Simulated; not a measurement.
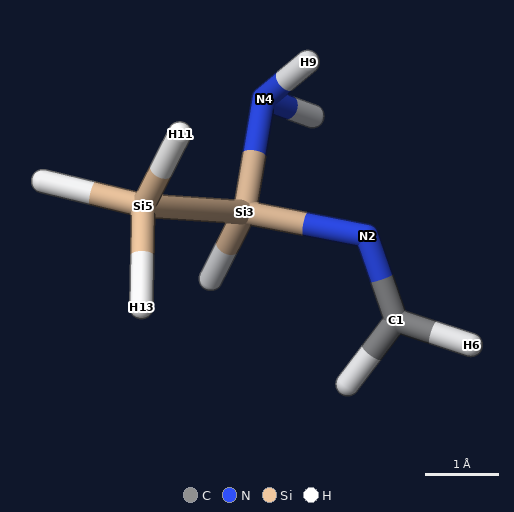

This is the input geometry for a relaxation of CH₈N₂Si₂ (coarse preliminary run). Style: stick. Shown at a tilt.

The start comes from a force field.

Computed with an electronic-structure code, RKS PBE-D4/def2-SVP.

The input:
```yaml
crystal:
  periodic: [false, false, false]
  atoms:
    - {symbol: C, position_ang: [-1.275000, 0.203000, 1.881800]}
    - {symbol: N, position_ang: [-0.289600, -0.330400, 1.368400]}
    - {symbol: Si, position_ang: [-0.216200, -0.376100, -0.376700]}
    - {symbol: N, position_ang: [0.486700, -1.953500, -0.494100]}
    - {symbol: Si, position_ang: [1.140400, 1.274200, -1.324600]}
    - {symbol: H, position_ang: [-1.428100, 0.317400, 2.965400]}
    - {symbol: H, position_ang: [-2.118300, 0.707500, 1.291100]}
    - {symbol: H, position_ang: [-1.521100, -0.369100, -0.911200]}
    - {symbol: H, position_ang: [1.238400, -1.990800, 0.152000]}
    - {symbol: H, position_ang: [-0.259600, -2.559900, 0.006200]}
    - {symbol: H, position_ang: [2.521100, 1.234300, -0.757200]}
    - {symbol: H, position_ang: [1.217300, 1.156100, -2.772900]}
    - {symbol: H, position_ang: [0.524400, 2.652600, -1.013100]}
basis:
  gaussian: {orbitals: def2-SVP}
hamiltonian: {xc: pbe, dispersion: d4}
relax: {f_tol: 0.03, max_steps: 200}
```

Command:
```bash
dft run in.yaml --threads 4 --pin off --events-out ev --progress --plain --max-ram 10444MiB
```

### Predict the outcome.

H10 moves most after the best rigid fit: 0.52 Å. Largest moves by element: H 0.52 Å, N 0.36 Å, C 0.31 Å, Si 0.10 Å. Some distances before and after: Si3–H8 1.410 → 1.515 Å, N4–H10 1.084 → 1.024 Å, Si5–H12 1.455 → 1.506 Å, C1–N2 1.233 → 1.273 Å. Bond angles that change, for instance: N2–Si3–N4 96.2° → 113.6°, Si3–N4–H10 101.5° → 118.2°, Si3–N4–H9 107.3° → 118.0°. Over 7 geometry steps the energy falls by 0.792 eV. Largest force component: 3.1 eV/Å at the start, 0.017 eV/Å at the end.

Final geometry:

```xyz
13

C    -1.4242    0.4511    1.9951
N    -0.3766    0.0181    1.4156
Si   -0.2437   -0.4329   -0.3005
N     0.5223   -1.9739   -0.5591
Si    1.1368    1.2272   -1.2326
H    -1.4009    0.7301    3.0768
H    -2.4231    0.5854    1.4982
H    -1.6043   -0.5160   -0.9615
H     1.4858   -2.0925   -0.2336
H    -0.0184   -2.8221   -0.3665
H     2.5320    1.1002   -0.6762
H     1.2119    1.0845   -2.7303
H     0.6228    2.6061   -0.9100
```

The end point in the same view:

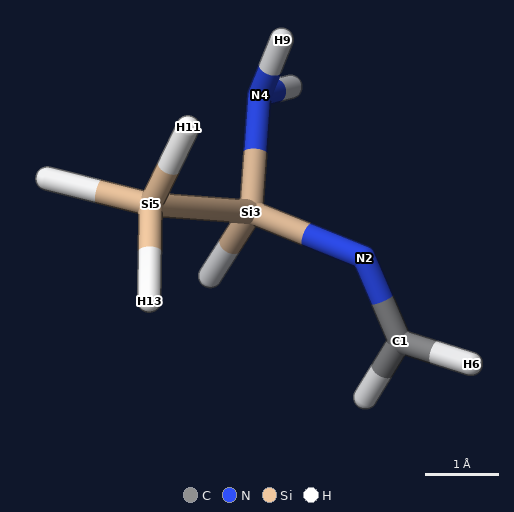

The run behind this (13 atoms in its input) needed 12 s (wall time) on 4 threads of Arm Neoverse V1. The host was shared, and the program was a development build.
